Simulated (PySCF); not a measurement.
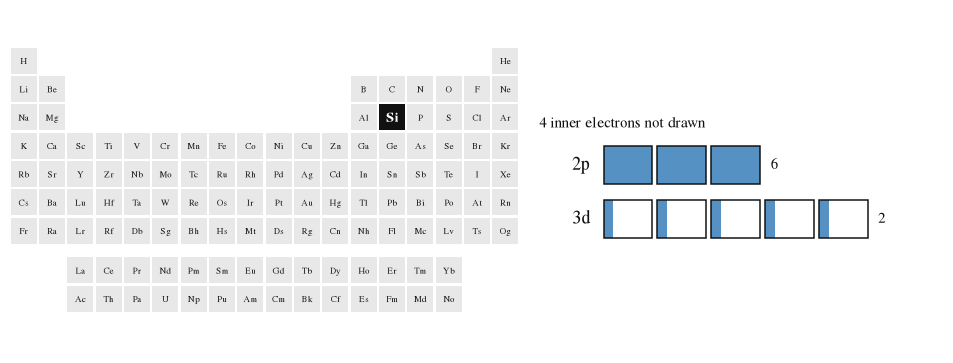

Left, the place of silicon in the periodic table; right, the outer shells of the nominal configuration: a box for each of the 2l + 1 orbitals, shaded by the share of the shell that is filled, with the electron count at the right.

## Atomic calculation, with input and output: Si²⁺

Si²⁺, configuration 1s2 2s2 2p6 3d2, multiplicity 3. Level asked for: unrestricted M06-2X, aug-cc-pV(D+d)Z, non-relativistic, point nucleus (PySCF).

## Input
```python
from pyscf import gto, scf, dft, mp, cc
import basis_set_exchange as bse
mol = gto.M(atom="Si 0 0 0", charge=2, spin=2, symmetry="D2h",
            basis=gto.basis.parse(bse.get_basis("aug-cc-pV(D+d)Z", elements=["Si"], fmt="nwchem")))
mf = dft.UKS(mol, xc="M062X")
mf.irrep_nelec = {'Ag': (3, 2), 'B1g': (1, 0), 'B1u': (1, 1), 'B2u': (1, 1), 'B3u': (1, 1)}
mf.kernel()
```

The script is an equivalent of what the driver set up; the driver started from orbitals of its own, so the log can be shorter than this script's would be, and it computed the properties (radii, ⟨L²⟩, response) afterwards. It held the occupations shell by shell, which the script's counts by irreducible representation don't always enforce.

Hardware: 1 CPU thread, shared host.

## Output (extracts)
```
damping factor = 0
level_shift factor = 0
DIIS = <class 'pyscf.scf.diis.CDIIS'>
diis_start_cycle = 1
diis_space = 10
diis_damp = 0
SCF conv_tol = 1e-09
SCF conv_tol_grad = None
number electrons alpha = 7  beta = 5
XC functionals = M062X
    Y. Zhao and D. G. Truhlar.,  Theor. Chem. Acc. 120, 215 (2008)
    Y. Zhao and D. G. Truhlar.,  Theor. Chem. Acc. 120, 215 (2008)
cycle= 1 E= -287.117961037523  delta_E= -0.00185  |g|= 0.00511  |ddm|= 0.111
cycle= 2 E= -287.118003369881  delta_E= -4.23e-05  |g|= 0.00103  |ddm|= 0.0219
cycle= 3 E= -287.118006176345  delta_E= -2.81e-06  |g|= 0.000476  |ddm|= 0.0105
cycle= 4 E= -287.118006582843  delta_E= -4.06e-07  |g|= 0.0005  |ddm|= 0.0038
cycle= 5 E= -287.118006609429  delta_E= -2.66e-08  |g|= 0.000539  |ddm|= 0.000248
cycle= 6 E= -287.118006705568  delta_E= -9.61e-08  |g|= 0.000322  |ddm|= 0.00258
cycle= 7 E= -287.118006724666  delta_E= -1.91e-08  |g|= 0.00035  |ddm|= 0.00296
cycle= 8 E= -287.118006622506  delta_E= 1.02e-07  |g|= 0.000653  |ddm|= 0.000646
cycle= 9 E= -287.118006782477  delta_E= -1.6e-07  |g|= 0.000323  |ddm|= 0.00112
cycle= 10 E= -287.118006762491  delta_E= 2e-08  |g|= 0.000295  |ddm|= 0.000183
[... 85 cycles left out ...]
cycle= 46 E= -287.161786763428  delta_E= -0.00212  |g|= 0.168  |ddm|= 0.92
cycle= 47 E= -287.160201922405  delta_E= 0.00158  |g|= 0.164  |ddm|= 0.927
cycle= 48 E= -287.161932121597  delta_E= -0.00173  |g|= 0.168  |ddm|= 0.927
cycle= 49 E= -287.160248805039  delta_E= 0.00168  |g|= 0.165  |ddm|= 0.926
cycle= 50 E= -287.162013307336  delta_E= -0.00176  |g|= 0.167  |ddm|= 0.93
cycle= 51 E= -287.160339506594  delta_E= 0.00167  |g|= 0.164  |ddm|= 0.931
cycle= 52 E= -287.161988974356  delta_E= -0.00165  |g|= 0.167  |ddm|= 0.926
cycle= 53 E= -287.159983593544  delta_E= 0.00201  |g|= 0.164  |ddm|= 0.924
cycle= 54 E= -287.161823402805  delta_E= -0.00184  |g|= 0.167  |ddm|= 0.924
cycle= 55 E
```

## What the run reported

- outcome: not converged
- total energy: −287.343544 hartree
- kinetic energy: 286.224788 hartree
- ⟨S²⟩: 2.000
- ⟨L²⟩: 10.00
- SCF iterations: 170
- CPU time: 24 s (integrals apart)

## Diagnosis

The run did not meet its convergence test in 170 iterations, so its last values are not results. This is not the ground configuration of the species. ⟨L²⟩ departs from that of the intended term, so the determinant mixes terms. Caveats: populations left the configuration by 0.33 electrons.
